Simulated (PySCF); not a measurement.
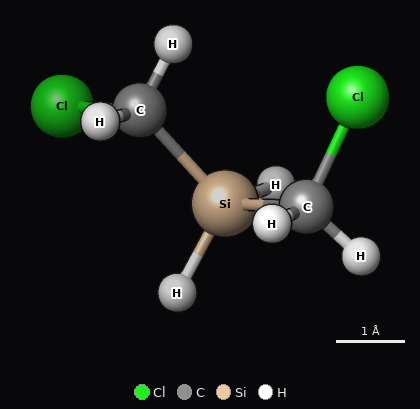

**Figure 1.** The structure (ball-and-stick view, seen at a tilt). Bond lengths as drawn: C–Cl 1.79 Å, C–H 1.10 Å, C–Si 1.89 to 1.90 Å and H–Si 1.49 Å.

## C₂H₆Cl₂Si: excited-state calculation

System: C₂H₆Cl₂Si, SMILES ClC[SiH2]CCl.
Method: TDDFT LDA/def2-SVPD, vertical, gas phase, core orbitals frozen in the response (PySCF 2.14.0).

The geometry comes from this level: PBE0-D3(BJ)/def2-SVP.

### What the program printed
```
coarse grid: 10768 points
cycle   1  E = -1284.2479335231  dE =  1.185e-01  |g| = 3.266e-01  |ddm| = 3.825e+00
cycle   2  E = -1284.2245090818  dE =  2.342e-02  |g| = 4.470e-01  |ddm| = 9.464e-01
cycle   3  E = -1284.2766082512  dE = -5.210e-02  |g| = 9.865e-02  |ddm| = 5.787e-01
cycle   4  E = -1284.2790730723  dE = -2.465e-03  |g| = 3.444e-02  |ddm| = 1.759e-01
cycle   5  E = -1284.2794016290  dE = -3.286e-04  |g| = 6.952e-03  |ddm| = 5.318e-02
cycle   6  E = -1284.2794167287  dE = -1.510e-05  |g| = 8.777e-04  |ddm| = 1.258e-02
cycle   7  E = -1284.2794169606  dE = -2.319e-07  |g| = 2.159e-04  |ddm| = 1.870e-03
final grid: 90072 points
cycle   8  E = -1284.4154184643  dE = -1.912e-05  |g| = 2.116e-03  |ddm| = 4.879e-02
cycle   9  E = -1284.4154167948  dE =  1.669e-06  |g| = 3.317e-03  |ddm| = 5.587e-03
cycle  10  E = -1284.4154195303  dE = -2.736e-06  |g| = 5.871e-04  |ddm| = 3.804e-03
cycle  11  E = -1284.4154196336  dE = -1.033e-07  |g| = 1.573e-04  |ddm| = 1.074e-03
cycle  12  E = -1284.4154196406  dE = -6.997e-09  |g| = 3.219e-05  |ddm| = 2.683e-04
cycle  13  E = -1284.4154196409  dE = -2.892e-10  |g| = 5.323e-06  |ddm| = 6.117e-05
```

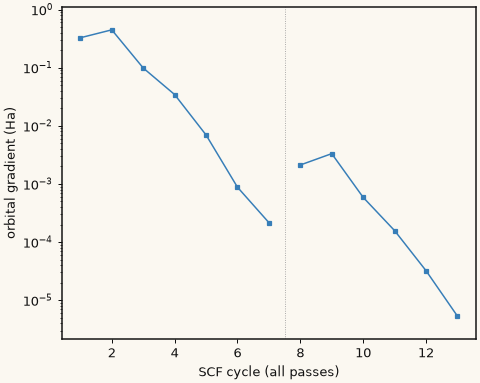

**Figure 2.** Convergence of the self-consistent field: orbital gradient against the SCF cycle. The dotted line marks the change from a coarse to the final integration grid. The first 7 cycles use a coarse grid, the final grid takes over at cycle 8, and the field converges after 13 cycles in all.

```
converged SCF energy = -1284.4154196409

Static polarisability (au): isotropic 84.669, principal 70.602 80.892 102.514

Singlet excitations
state   eV       nm        f      main configurations
  1   5.6719    218.6   0.00132   H->L 0.93
  2   5.8824    210.8   0.00965   H->L+1 0.90
  3   6.0346    205.5   0.00338   H-1->L 0.54, H-2->L 0.41
  4   6.1957    200.1   0.00140   H-1->L+1 0.46, H-2->L 0.21, H-1->L 0.14
  5   6.2874    197.2   0.02620   H-2->L 0.31, H-1->L+1 0.26, H-1->L 0.24
  6   6.3511    195.2   0.00634   H-2->L+1 0.40, H-3->L+1 0.34, H-1->L+1 0.16
  7   6.4815    191.3   0.00069   H-2->L+1 0.39, H-3->L+1 0.36, H-3->L 0.18
  8   6.5415    189.5   0.00517   H-3->L 0.67, H-3->L+1 0.26
  9   6.6307    187.0   0.00561   H->L+2 0.97
 10   6.8269    181.6   0.01110   H->L+3 0.94

Triplet excitations (Tamm-Dancoff, eV): 5.4502 5.5334 5.8455 5.9249
Vertical ionisation energy (delta-SCF) = 9.6163 eV
Vertical electron affinity (delta-SCF) = -0.8640 eV
```

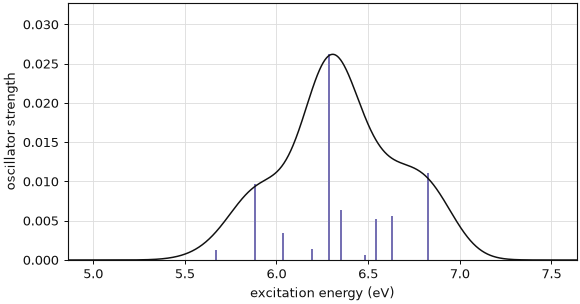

**Figure 3.** Computed excitations as sticks (degenerate states added up, dark ones marked on the axis), with a Gaussian envelope of 0.35 eV full width at half maximum, scaled to the tallest. Of the 10 states the lowest lies at 5.67 eV (f = 0.001); the strongest line is at 6.29 eV, or 197 nm (f = 0.026).

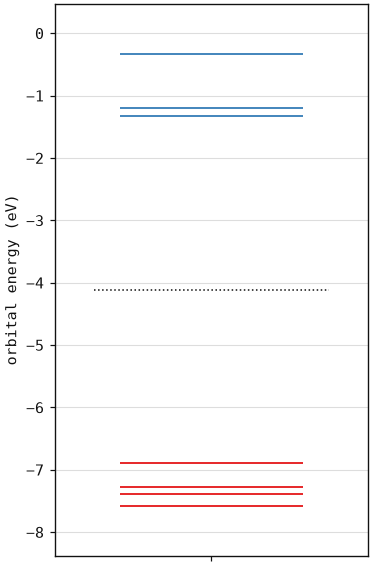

**Figure 4.** Orbital energies near the frontier; the dotted line parts filled from empty levels, and levels within 0.02 eV of each other stand side by side. Highest filled −6.90 eV, lowest empty −1.33 eV, 5.57 eV apart.

This output came from the following input.

### The input
```
{"job": {"kind": "uv", "xc": "LDA", "basis": "def2-SVPD", "ip": true}, "charge": 0, "multiplicity": 1}
Cl    -1.718762    -1.781598     0.010976
C     -1.571596    -0.022263     0.332025
Si     0.016969     0.632735    -0.467998
C      1.481751    -0.365621     0.183544
Cl     2.991732     0.237852    -0.566113
H     -1.569611     0.119511     1.423132
H     -2.469669     0.470300    -0.068547
H      0.185460     2.071649    -0.104461
H     -0.071865     0.482564    -1.947100
H      1.584743    -0.277160     1.275203
H      1.372682    -1.431383    -0.062238
```

The first line tells a small driver script what to run in PySCF; the rest is the geometry in Å.

Launch command:
```bash
OMP_NUM_THREADS=1 python <driver script> task.json out
```

### Results in brief

```tsv
quantity	value
outcome	converged
total energy	−1284.415420 hartree
HOMO	−6.90 eV
LUMO	−1.33 eV
dipole moment	2.05 D
mean polarisability	84.67 a.u.
vertical ionisation energy	9.62 eV
vertical electron affinity	−0.86 eV
lowest singlet excitation	5.67 eV
hardware	1 CPU thread, shared host
wall time	52 s
peak memory	0.49 GiB
```

Hardware: one thread of Intel Xeon 6975P-C. The machine was shared with other jobs.
